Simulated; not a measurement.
# BClH4Si···H2O: what the fields show

Input

```
crystal:
  periodic: [false, false, false]
  atoms:
    - { symbol: B, position_ang: [0.0, 0.0, 0.0] }
    - { symbol: O, position_ang: [0.0, 0.0, 1.76] }
    - { symbol: H, position_ang: [-0.9095, -0.2814, 2.0971] }
    - { symbol: H, position_ang: [1.0305, 0.0, -0.595] }
    - { symbol: Cl, position_ang: [-1.6108, 0.0, -0.93] }
    - { symbol: Si, position_ang: [-0.2814, 2.1166, 0.7095] }
    - { symbol: H, position_ang: [-1.6383, 2.5579, 0.4002] }
    - { symbol: H, position_ang: [-0.0669, 2.1796, 2.1523] }
    - { symbol: H, position_ang: [0.6781, 2.9876, 0.037] }
    - { symbol: H, position_ang: [-0.1476, 1.1102, 1.7067] }
basis:
  gaussian: { orbitals: def2-SVP }
hamiltonian:
  xc: pbe0
relax:
  f_tol: 0.15
  max_steps: 25
  restrain:
    - { distance: [0, 5], at: 1.95, k: 30.0 }
    - { distance: [9, 1], at: 1.01, k: 30.0 }
    - { distance: [0, 1], at: 2.61, k: 30.0 }
    - { distance: [9, 5], at: 2.66, k: 30.0 }
output:
  orbitals: {}
```

Run with:

```sh
dft run input.yaml --threads 2 --pin off --max-ram 3072MiB --backend cpu --events-out ev --progress --plain --runs-dir out
```

The fields are those of the run's last geometry, not of the input's.

Not at a stationary point (largest force 0.9 eV/Å).

Theory: RKS PBE0/def2-SVP.

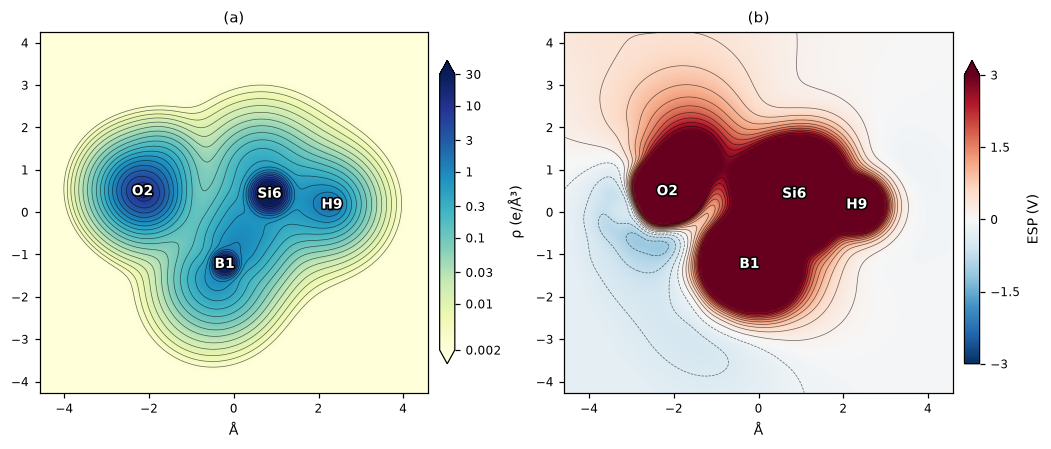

Figure 1. (a) total electron density; (b) electrostatic potential on the plane of atoms B1, Si6 and H9.

### Read the bonding off the picture.

The section cuts through B, O, Si and H sites.
B1···O2 (2.60 Å): the density falls to about 0.12 e/Å³ on the way.
Si–B (1.97 Å): the density is about 0.85 e/Å³ at the midpoint.
Si–H (1.50 Å): ρ at the midpoint is about 0.74 e/Å³.
Outside the dense part of the complex the potential is most negative (−1.1 V) near O2.

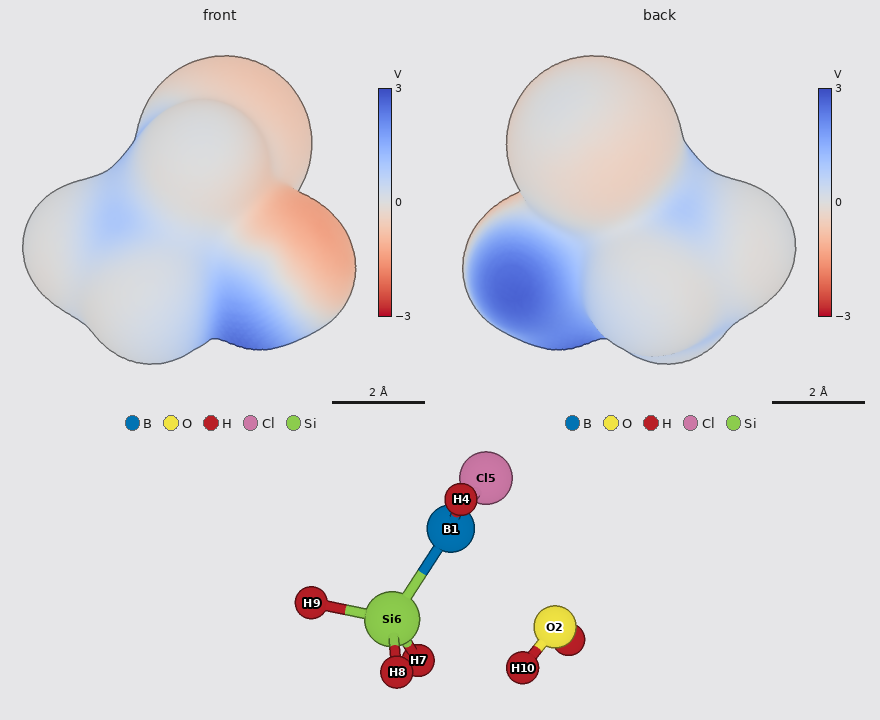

Figure 2. The molecular electrostatic potential painted on the density surface at 0.002 e/bohr³, seen from the front and from behind; the colour scale runs from red (negative) to blue (positive). The bare structure is drawn below in the same view.

### Which sites attract a positive test charge, and which a negative one?

A positive charge is drawn to the negative regions and a negative charge to the positive ones. The most negative region (about −1.3 V) lies over O2, the most positive (about +2.6 V) over H3. O2 is a likely acceptor of a hydrogen bond.

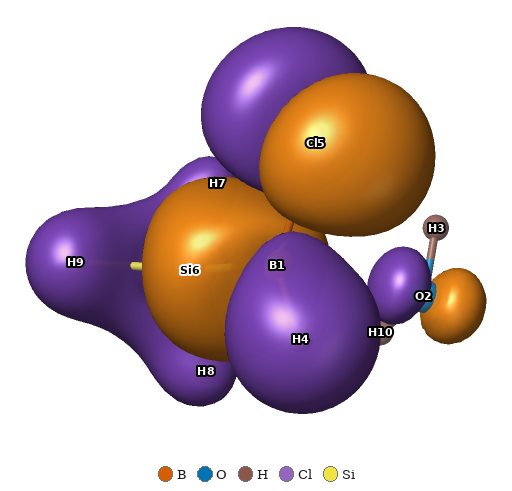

Figure 3. One frontier orbital at ±0.08 Å⁻³ᐟ² (orange and purple are the two phases), seen from one side.

### Which orbital is it: HOMO or LUMO?

The HOMO, at −7.72 eV. By Hirshfeld shares it lies mainly on Cl5 (about 40 %), B1 (about 20 %), Si6 (about 20 %) and H4 (about 10 %).

Cost: the PBE0/def2-SVP relaxation behind this (10 atoms in its input) took 22 s of wall time on 2 threads of Intel Xeon 6975P-C (Granite Rapids), with a peak memory of 0.21 GiB. The host was shared, and the program was a development build.
